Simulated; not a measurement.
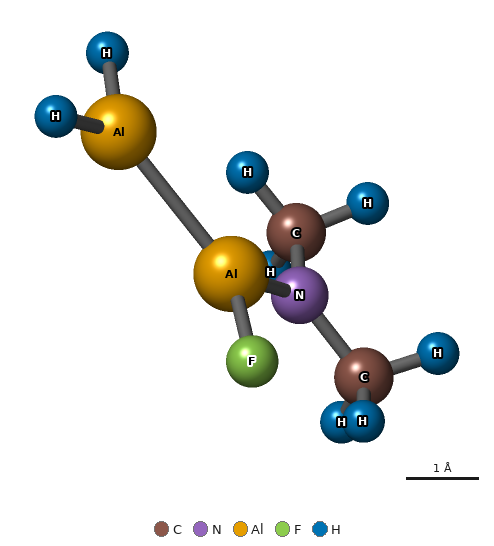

**Figure 1.** The input geometry (ball-and-stick view, seen at a tilt). Sticks mark near contacts.

## Molecular dynamics, with input and output: C2H8Al2FN (part 1 of 6)

System: C2H8Al2FN, SMILES C[N](C)[Al]([F])[AlH2].
Method: RKS PBE/6-31G.

It belongs to a series of runs on one base structure; here: dynamics from the start.

Input file
```yaml
crystal:
  periodic: [false, false, false]
  atoms:
    - { symbol: C, position_ang: [0.223915, -1.963195, -0.797916] }
    - { symbol: "N", position_ang: [0.190127, -0.617903, -0.203972] }
    - { symbol: C, position_ang: [1.457455, -0.224933, 0.424108] }
    - { symbol: Al, position_ang: [-1.284173, 0.453652, -0.246684] }
    - { symbol: F, position_ang: [-2.620169, -0.317244, -1.064081] }
    - { symbol: Al, position_ang: [-1.358343, 2.805437, 0.772446] }
    - { symbol: H, position_ang: [-0.751332, -2.199509, -1.251888] }
    - { symbol: H, position_ang: [0.450508, -2.732142, -0.030818] }
    - { symbol: H, position_ang: [1.003835, -2.032856, -1.58397] }
    - { symbol: H, position_ang: [1.736809, -0.926244, 1.237395] }
    - { symbol: H, position_ang: [2.287147, -0.221518, -0.312737] }
    - { symbol: H, position_ang: [1.379946, 0.787508, 0.856833] }
    - { symbol: H, position_ang: [-2.669235, 3.75795, 0.679125] }
    - { symbol: H, position_ang: [-0.05939, 3.401695, 1.550958] }
basis:
  gaussian: { orbitals: "6-31G" }
hamiltonian:
  xc: pbe
md:
  timestep: 0.25
  n_steps: 250
  ensemble: nvt_nose_hoover
  temperature: 1000.0
  initial_velocities: maxwell_boltzmann
  seed: 525591
  nose_hoover: { tau: 20.0, chain_length: 3 }
  temperature_schedule:
    - { n_steps: 62, end_temperature: 1000.0 }
    - { n_steps: 188, end_temperature: 10.0 }
```

Run as:
```bash
dft run input.yaml --threads 2 --pin off --max-ram 3072MiB --backend cpu --events-out ev --progress --plain --runs-dir out
```

Output
```
Engine: dft, aarch64-unknown-linux-gnu
Functional definition: PBE
  parameter kappa = 0.804
  parameter beta = 0.06672455060314922
  exchange = pbe_x(kappa = kappa, mu = beta*pi^2/3)
  correlation = pbe_c(beta = beta)
1086 factors; integrals over basis functions are off by at most 1.5e-4 eV
mean field evaluation 1: about -19576.6691 eV, gradient 7.3e1 eV
mean field evaluation 2: about -19476.6321 eV, gradient 1.9e2 eV
mean field evaluation 4: about -19588.4784 eV, gradient 1.7e1 eV
mean field evaluation 8: about -19589.0942 eV, gradient 1.2e-1 eV
mean field evaluation 16: about -19589.0831 eV, gradient 3.7e-5 eV
mean field -19589.08310932 eV, -719.8855263102 hartree, gradient 3.7e-5 eV, S^2 0.000000; 0 other end points of the search recorded, 0 dependent functions left out
the calculation of the forces begins
reference -19589.08316358 eV, -719.8855283041 hartree; 31, 31 occupied and 47, 47 virtual orbitals, 1086 factors
md step     0: t =     0.00 fs  T =  1000.0 K (target 1000.0 K)  F+E_penalty+E_count = -19589.08310932 eV  E_kin = 1.551120 eV  conserved = -19587.53198934 eV  (27 SCF iters)
these checks for a lower state are left out or cut short: starts, cluster_reference, orbital_swaps, neighbouring_geometries, increment
1086 factors; integrals over basis functions are off by at most 1.5e-4 eV
mean field -19589.07785733 eV, -719.8853333031 hartree, gradient 6.2e-5 eV, S^2 0.000000; 0 other end points of the search recorded, 0 dependent functions left out
the calculation of the forces begins
reference -19589.07791161 eV, -719.8853352979 hartree; 31, 31 occupied and 47, 47 virtual orbitals, 1086 factors
md step     1: t =     0.25 fs  T =   996.6 K (target 1000.0 K)  F+E_penalty+E_count = -19589.07785733 eV  E_kin = 1.545872 eV  conserved = -19587.53198568 eV  (27 SCF iters)
[... from here on the SCF iterations and repeated set-up lines of each step are left out, up to the last step ...]
md step     2: t =     0.50 fs  T =   986.6 K (target 1000.0 K)  F+E_penalty+E_count = -19589.06229119 eV  E_kin = 1.530333 eV  conserved = -19587.53196055 eV  (26 SCF iters)
md step     3: t =     0.75 fs  T =   970.2 K (target 1000.0 K)  F+E_penalty+E_count = -19589.03682606 eV  E_kin = 1.504921 eV  conserved = -19587.53191687 eV  (27 SCF iters)
md step     4: t =     1.00 fs  T =   947.9 K (target 1000.0 K)  F+E_penalty+E_count = -19589.00217214 eV  E_kin = 1.470349 eV  conserved = -19587.53185783 eV  (26 SCF iters)
md step     5: t =     1.25 fs  T =   920.4 K (target 1000.0 K)  F+E_penalty+E_count = -19588.95928729 eV  E_kin = 1.427581 eV  conserved = -19587.53178619 eV  (27 SCF iters)
md step     6: t =     1.50 fs  T =   888.2 K (target 1000.0 K)  F+E_penalty+E_count = -19588.90932439 eV  E_kin = 1.377779 eV  conserved = -19587.53170572 eV  (27 SCF iters)
md step     7: t =     1.75 fs  T =   852.4 K (target 1000.0 K)  F+E_penalty+E_count = -19588.85357383 eV  E_kin = 1.322238 eV  conserved = -19587.53162009 eV  (27 SCF iters)
md step     8: t =     2.00 fs  T =   813.8 K (target 1000.0 K)  F+E_penalty+E_count = -19588.79340805 eV  E_kin = 1.262339 eV  conserved = -19587.53153237 eV  (26 SCF iters)
md step     9: t =     2.25 fs  T =   773.3 K (target 1000.0 K)  F+E_penalty+E_count = -19588.73023095 eV  E_kin = 1.199491 eV  conserved = -19587.53144529 eV  (27 SCF iters)
md step    10: t =     2.50 fs  T =   731.8 K (target 1000.0 K)  F+E_penalty+E_count = -19588.66543330 eV  E_kin = 1.135089 eV  conserved = -19587.53136186 eV  (27 SCF iters)
md step    11: t =     2.75 fs  T =   690.1 K (target 1000.0 K)  F+E_penalty+E_count = -19588.60035213 eV  E_kin = 1.070474 eV  conserved = -19587.53128354 eV  (27 SCF iters)
md step    12: t =     3.00 fs  T =   649.1 K (target 1000.0 K)  F+E_penalty+E_count = -19588.53624011 eV  E_kin = 1.006900 eV  conserved = -19587.53121212 eV  (24 SCF iters)
md step    13: t =     3.25 fs  T =   609.6 K (target 1000.0 K)  F+E_penalty+E_count = -19588.47423817 eV  E_kin = 0.945507 eV  conserved = -19587.53114886 eV  (23 SCF iters)
md step    14: t =     3.50 fs  T =   572.0 K (target 1000.0 K)  F+E_penalty+E_count = -19588.41535428 eV  E_kin = 0.887303 eV  conserved = -19587.53109476 eV  (23 SCF iters)
md step    15: t =     3.75 fs  T =   537.1 K (target 1000.0 K)  F+E_penalty+E_count = -19588.36044671 eV  E_kin = 0.833143 eV  conserved = -19587.53105087 eV  (24 SCF iters)
md step    16: t =     4.00 fs  T =   505.3 K (target 1000.0 K)  F+E_penalty+E_count = -19588.31021009 eV  E_kin = 0.783719 eV  conserved = -19587.53101778 eV  (24 SCF iters)
md step    17: t =     4.25 fs  T =   476.8 K (target 1000.0 K)  F+E_penalty+E_count = -19588.26516565 eV  E_kin = 0.739551 eV  conserved = -19587.53099596 eV  (24 SCF iters)
md step    18: t =     4.50 fs  T =   451.9 K (target 1000.0 K)  F+E_penalty+E_count = -19588.22565428 eV  E_kin = 0.700978 eV  conserved = -19587.53098581 eV  (24 SCF iters)
md step    19: t =     4.75 fs  T =   430.8 K (target 1000.0 K)  F+E_penalty+E_count = -19588.19183287 eV  E_kin = 0.668157 eV  conserved = -19587.53098722 eV  (24 SCF iters)
md step    20: t =     5.00 fs  T =   413.3 K (target 1000.0 K)  F+E_penalty+E_count = -19588.16367589 eV  E_kin = 0.641064 eV  conserved = -19587.53100009 eV  (23 SCF iters)
md step    21: t =     5.25 fs  T =   399.4 K (target 1000.0 K)  F+E_penalty+E_count = -19588.14098159 eV  E_kin = 0.619503 eV  conserved = -19587.53102330 eV  (30 SCF iters)
md step    22: t =     5.50 fs  T =   388.8 K (target 1000.0 K)  F+E_penalty+E_count = -19588.12338767 eV  E_kin = 0.603116 eV  conserved = -19587.53105553 eV  (24 SCF iters)
md step    23: t =     5.75 fs  T =   381.3 K (target 1000.0 K)  F+E_penalty+E_count = -19588.11039544 eV  E_kin = 0.591415 eV  conserved = -19587.53109470 eV  (24 SCF iters)
md step    24: t =     6.00 fs  T =   376.4 K (target 1000.0 K)  F+E_penalty+E_count = -19588.10140538 eV  E_kin = 0.583809 eV  conserved = -19587.53113742 eV  (25 SCF iters)
md step    25: t =     6.25 fs  T =   373.7 K (target 1000.0 K)  F+E_penalty+E_count = -19588.09576736 eV  E_kin = 0.579659 eV  conserved = -19587.53118041 eV  (25 SCF iters)
md step    26: t =     6.50 fs  T =   372.9 K (target 1000.0 K)  F+E_penalty+E_count = -19588.09283970 eV  E_kin = 0.578336 eV  conserved = -19587.53121885 eV  (28 SCF iters)
md step    27: t =     6.75 fs  T =   373.5 K (target 1000.0 K)  F+E_penalty+E_count = -19588.09206086 eV  E_kin = 0.579291 eV  conserved = -19587.53124823 eV  (28 SCF iters)
md step    28: t =     7.00 fs  T =   375.3 K (target 1000.0 K)  F+E_penalty+E_count = -19588.09302137 eV  E_kin = 0.582125 eV  conserved = -19587.53126332 eV  (28 SCF iters)
md step    29: t =     7.25 fs  T =   378.2 K (target 1000.0 K)  F+E_penalty+E_count = -19588.09553308 eV  E_kin = 0.586662 eV  conserved = -19587.53126130 eV  (28 SCF iters)
md step    30: t =     7.50 fs  T =   382.3 K (target 1000.0 K)  F+E_penalty+E_count = -19588.09967496 eV  E_kin = 0.592989 eV  conserved = -19587.53124102 eV  (27 SCF iters)
md step    31: t =     7.75 fs  T =   387.8 K (target 1000.0 K)  F+E_penalty+E_count = -19588.10580650 eV  E_kin = 0.601474 eV  conserved = -19587.53120430 eV  (27 SCF iters)
md step    32: t =     8.00 fs  T =   395.0 K (target 1000.0 K)  F+E_penalty+E_count = -19588.11453386 eV  E_kin = 0.612730 eV  conserved = -19587.53115695 eV  (27 SCF iters)
md step    33: t =     8.25 fs  T =   404.6 K (target 1000.0 K)  F+E_penalty+E_count = -19588.12662025 eV  E_kin = 0.627528 eV  conserved = -19587.53110771 eV  (24 SCF iters)
md step    34: t =     8.50 fs  T =   416.9 K (target 1000.0 K)  F+E_penalty+E_count = -19588.14284731 eV  E_kin = 0.646661 eV  conserved = -19587.53106770 eV  (24 SCF iters)
md step    35: t =     8.75 fs  T =   432.4 K (target 1000.0 K)  F+E_penalty+E_count = -19588.16384267 eV  E_kin = 0.670771 eV  conserved = -19587.53104770 eV  (24 SCF iters)
md step    36: t =     9.00 fs  T =   451.4 K (target 1000.0 K)  F+E_penalty+E_count = -19588.18990719 eV  E_kin = 0.700183 eV  conserved = -19587.53105698 eV  (24 SCF iters)
md step    37: t =     9.25 fs  T =   473.7 K (target 1000.0 K)  F+E_penalty+E_count = -19588.22087481 eV  E_kin = 0.734758 eV  conserved = -19587.53109993 eV  (24 SCF iters)
md step    38: t =     9.50 fs  T =   498.9 K (target 1000.0 K)  F+E_penalty+E_count = -19588.25604298 eV  E_kin = 0.773828 eV  conserved = -19587.53117568 eV  (24 SCF iters)
md step    39: t =     9.75 fs  T =   526.2 K (target 1000.0 K)  F+E_penalty+E_count = -19588.29418997 eV  E_kin = 0.816207 eV  conserved = -19587.53127715 eV  (27 SCF iters)
md step    40: t =    10.00 fs  T =   554.6 K (target 1000.0 K)  F+E_penalty+E_count = -19588.33368102 eV  E_kin = 0.860294 eV  conserved = -19587.53139237 eV  (27 SCF iters)
md step    41: t =    10.25 fs  T =   583.0 K (target 1000.0 K)  F+E_penalty+E_count = -19588.37264279 eV  E_kin = 0.904240 eV  conserved = -19587.53150864 eV  (27 SCF iters)
md step    42: t =    10.50 fs  T =   610.0 K (target 1000.0 K)  F+E_penalty+E_count = -19588.40916544 eV  E_kin = 0.946148 eV  conserved = -19587.53161325 eV  (27 SCF iters)
md step    43: t =    10.75 fs  T =   634.5 K (target 1000.0 K)  F+E_penalty+E_count = -19588.44149973 eV  E_kin = 0.984263 eV  conserved = -19587.53169645 eV  (27 SCF iters)
md step    44: t =    11.00 fs  T =   655.7 K (target 1000.0 K)  F+E_penalty+E_count = -19588.46821331 eV  E_kin = 1.017136 eV  conserved = -19587.53175198 eV  (27 SCF iters)
md step    45: t =    11.25 fs  T =   672.9 K (target 1000.0 K)  F+E_penalty+E_count = -19588.48829078 eV  E_kin = 1.043719 eV  conserved = -19587.53177801 eV  (29 SCF iters)
md step    46: t =    11.50 fs  T =   685.6 K (target 1000.0 K)  F+E_penalty+E_count = -19588.50117112 eV  E_kin = 1.063407 eV  conserved = -19587.53177598 eV  (26 SCF iters)
md step    47: t =    11.75 fs  T =   693.7 K (target 1000.0 K)  F+E_penalty+E_count = -19588.50673256 eV  E_kin = 1.076030 eV  conserved = -19587.53174975 eV  (27 SCF iters)
md step    48: t =    12.00 fs  T =   697.4 K (target 1000.0 K)  F+E_penalty+E_count = -19588.50523870 eV  E_kin = 1.081798 eV  conserved = -19587.53170478 eV  (27 SCF iters)
md step    49: t =    12.25 fs  T =   697.1 K (target 1000.0 K)  F+E_penalty+E_count = -19588.49726122 eV  E_kin = 1.081233 eV  conserved = -19587.53164642 eV  (27 SCF iters)
md step    50: t =    12.50 fs  T =   693.1 K (target 1000.0 K)  F+E_penalty+E_count = -19588.48359662 eV  E_kin = 1.075084 eV  conserved = -19587.53158035 eV  (27 SCF iters)
md step    51: t =    12.75 fs  T =   686.1 K (target 1000.0 K)  F+E_penalty+E_count = -19588.46518375 eV  E_kin = 1.064248 eV  conserved = -19587.53151085 eV  (27 SCF iters)
md step    52: t =    13.00 fs  T =   676.7 K (target 1000.0 K)  F+E_penalty+E_count = -19588.44303326 eV  E_kin = 1.049701 eV  conserved = -19587.53144120 eV  (27 SCF iters)
md step    53: t =    13.25 fs  T =   665.6 K (target 1000.0 K)  F+E_penalty+E_count = -19588.41817081 eV  E_kin = 1.032440 eV  conserved = -19587.53137469 eV  (27 SCF iters)
md step    54: t =    13.50 fs  T =   653.4 K (target 1000.0 K)  F+E_penalty+E_count = -19588.39159103 eV  E_kin = 1.013441 eV  conserved = -19587.53131283 eV  (26 SCF iters)
md step    55: t =    13.75 fs  T =   640.6 K (target 1000.0 K)  F+E_penalty+E_count = -19588.36422711 eV  E_kin = 0.993622 eV  conserved = -19587.53125687 eV  (27 SCF iters)
md step    56: t =    14.00 fs  T =   627.8 K (target 1000.0 K)  F+E_penalty+E_count = -19588.33692845 eV  E_kin = 0.973828 eV  conserved = -19587.53120740 eV  (27 SCF iters)
md step    57: t =    14.25 fs  T =   615.6 K (target 1000.0 K)  F+E_penalty+E_count = -19588.31044661 eV  E_kin = 0.954808 eV  conserved = -19587.53116488 eV  (26 SCF iters)
md step    58: t =    14.50 fs  T =   604.2 K (target 1000.0 K)  F+E_penalty+E_count = -19588.28542588 eV  E_kin = 0.937211 eV  conserved = -19587.53112978 eV  (26 SCF iters)
md step    59: t =    14.75 fs  T =   594.1 K (target 1000.0 K)  F+E_penalty+E_count = -19588.26239588 eV  E_kin = 0.921577 eV  conserved = -19587.53110217 eV  (26 SCF iters)
md step    60: t =    15.00 fs  T =   585.6 K (target 1000.0 K)  F+E_penalty+E_count = -19588.24176648 eV  E_kin = 0.908328 eV  conserved = -19587.53108229 eV  (24 SCF iters)
md step    61: t =    15.25 fs  T =   578.8 K (target 1000.0 K)  F+E_penalty+E_count = -19588.22382220 eV  E_kin = 0.897765 eV  conserved = -19587.53107065 eV  (24 SCF iters)
md step    62: t =    15.50 fs  T =   573.8 K (target 1000.0 K)  F+E_penalty+E_count = -19588.20871575 eV  E_kin = 0.890059 eV  conserved = -19587.53106751 eV  (24 SCF iters)
md step    63: t =    15.75 fs  T =   570.7 K (target 997.4 K)  F+E_penalty+E_count = -19588.19646235 eV  E_kin = 0.885243 eV  conserved = -19587.53107323 eV  (24 SCF iters)
md step    64: t =    16.00 fs  T =   569.4 K (target 992.1 K)  F+E_penalty+E_count = -19588.18693419 eV  E_kin = 0.883210 eV  conserved = -19587.53108801 eV  (27 SCF iters)
md step    65: t =    16.25 fs  T =   569.7 K (target 986.8 K)  F+E_penalty+E_count = -19588.17985741 eV  E_kin = 0.883702 eV  conserved = -19587.53111192 eV  (27 SCF iters)
md step    66: t =    16.50 fs  T =   571.4 K (target 981.6 K)  F+E_penalty+E_count = -19588.17481296 eV  E_kin = 0.886315 eV  conserved = -19587.53114466 eV  (27 SCF iters)
md step    67: t =    16.75 fs  T =   574.1 K (target 976.3 K)  F+E_penalty+E_count = -19588.17124366 eV  E_kin = 0.890505 eV  conserved = -19587.53118487 eV  (26 SCF iters)
md step    68: t =    17.00 fs  T =   577.4 K (target 971.0 K)  F+E_penalty+E_count = -19588.16847244 eV  E_kin = 0.895599 eV  conserved = -19587.53123112 eV  (30 SCF iters)
md step    69: t =    17.25 fs  T =   580.8 K (target 965.8 K)  F+E_penalty+E_count = -19588.16573094 eV  E_kin = 0.900831 eV  conserved = -19587.53128090 eV  (27 SCF iters)
md step    70: t =    17.50 fs  T =   583.7 K (target 960.5 K)  F+E_penalty+E_count = -19588.16220369 eV  E_kin = 0.905381 eV  conserved = -19587.53133002 eV  (27 SCF iters)
md step    71: t =    17.75 fs  T =   585.7 K (target 955.2 K)  F+E_penalty+E_count = -19588.15709100 eV  E_kin = 0.908436 eV  conserved = -19587.53137411 eV  (27 SCF iters)
md step    72: t =    18.00 fs  T =   586.2 K (target 950.0 K)  F+E_penalty+E_count = -19588.14968518 eV  E_kin = 0.909272 eV  conserved = -19587.53140691 eV  (27 SCF iters)
md step    73: t =    18.25 fs  T =   585.0 K (target 944.7 K)  F+E_penalty+E_count = -19588.13946360 eV  E_kin = 0.907341 eV  conserved = -19587.53142274 eV  (27 SCF iters)
md step    74: t =    18.50 fs  T =   581.8 K (target 939.4 K)  F+E_penalty+E_count = -19588.12618275 eV  E_kin = 0.902373 eV  conserved = -19587.53141511 eV  (27 SCF iters)
md step    75: t =    18.75 fs  T =   576.7 K (target 934.2 K)  F+E_penalty+E_count = -19588.10996888 eV  E_kin = 0.894465 eV  conserved = -19587.53138063 eV  (27 SCF iters)
md step    76: t =    19.00 fs  T =   570.0 K (target 928.9 K)  F+E_penalty+E_count = -19588.09137662 eV  E_kin = 0.884142 eV  conserved = -19587.53131727 eV  (27 SCF iters)
md step    77: t =    19.25 fs  T =   562.4 K (target 923.6 K)  F+E_penalty+E_count = -19588.07140613 eV  E_kin = 0.872377 eV  conserved = -19587.53122890 eV  (27 SCF iters)
md step    78: t =    19.50 fs  T =   554.8 K (target 918.4 K)  F+E_penalty+E_count = -19588.05144799 eV  E_kin = 0.860540 eV  conserved = -19587.53112345 eV  (27 SCF iters)
md step    79: t =    19.75 fs  T =   548.2 K (target 913.1 K)  F+E_penalty+E_count = -19588.03315483 eV  E_kin = 0.850274 eV  conserved = -19587.53101425 eV  (26 SCF iters)
md step    80: t =    20.00 fs  T =   543.7 K (target 907.8 K)  F+E_penalty+E_count = -19588.01823804 eV  E_kin = 0.843290 eV  conserved = -19587.53091710 eV  (26 SCF iters)
md step    81: t =    20.25 fs  T =   542.3 K (target 902.6 K)  F+E_penalty+E_count = -19588.00821986 eV  E_kin = 0.841128 eV  conserved = -19587.53084805 eV  (24 SCF iters)
md step    82: t =    20.50 fs  T =   544.7 K (target 897.3 K)  F+E_penalty+E_count = -19588.00418212 eV  E_kin = 0.844899 eV  conserved = -19587.53081969 eV  (24 SCF iters)
md step    83: t =    20.75 fs  T =   551.3 K (target 892.0 K)  F+E_penalty+E_count = -19588.00656710 eV  E_kin = 0.855089 eV  conserved = -19587.53083855 eV  (23 SCF iters)
md step    84: t =    21.00 fs  T =   561.8 K (target 886.8 K)  F+E_penalty+E_count = -19588.01507545 eV  E_kin = 0.871449 eV  conserved = -19587.53090257 eV  (24 SCF iters)
md step    85: t =    21.25 fs  T =   575.7 K (target 881.5 K)  F+E_penalty+E_count = -19588.02869012 eV  E_kin = 0.893013 eV  conserved = -19587.53100170 eV  (24 SCF iters)
md step    86: t =    21.50 fs  T =   592.0 K (target 876.2 K)  F+E_penalty+E_count = -19588.04582044 eV  E_kin = 0.918234 eV  conserved = -19587.53112085 eV  (27 SCF iters)
md step    87: t =    21.75 fs  T =   609.4 K (target 871.0 K)  F+E_penalty+E_count = -19588.06453069 eV  E_kin = 0.945202 eV  conserved = -19587.53124284 eV  (27 SCF iters)
md step    88: t =    22.00 fs  T =   626.6 K (target 865.7 K)  F+E_penalty+E_count = -19588.08280381 eV  E_kin = 0.971906 eV  conserved = -19587.53135217 eV  (27 SCF iters)
md step    89: t =    22.25 fs  T =   642.4 K (target 860.5 K)  F+E_penalty+E_count = -19588.09878598 eV  E_kin = 0.996477 eV  conserved = -19587.53143748 eV  (27 SCF iters)
md step    90: t =    22.50 fs  T =   655.9 K (target 855.2 K)  F+E_penalty+E_count = -19588.11097201 eV  E_kin = 1.017375 eV  conserved = -19587.53149162 eV  (27 SCF iters)
md step    91: t =    22.75 fs  T =   666.3 K (target 849.9 K)  F+E_penalty+E_count = -19588.11831658 eV  E_kin = 1.033503 eV  conserved = -19587.53151382 eV  (28 SCF iters)
```

Cost: the PBE/6-31G dynamics run behind this (14 atoms in its input) needed 18 min of wall time on 2 threads of Arm Neoverse N1, with a peak memory of 0.14 GiB. The host was shared with other jobs. The program was a development build.
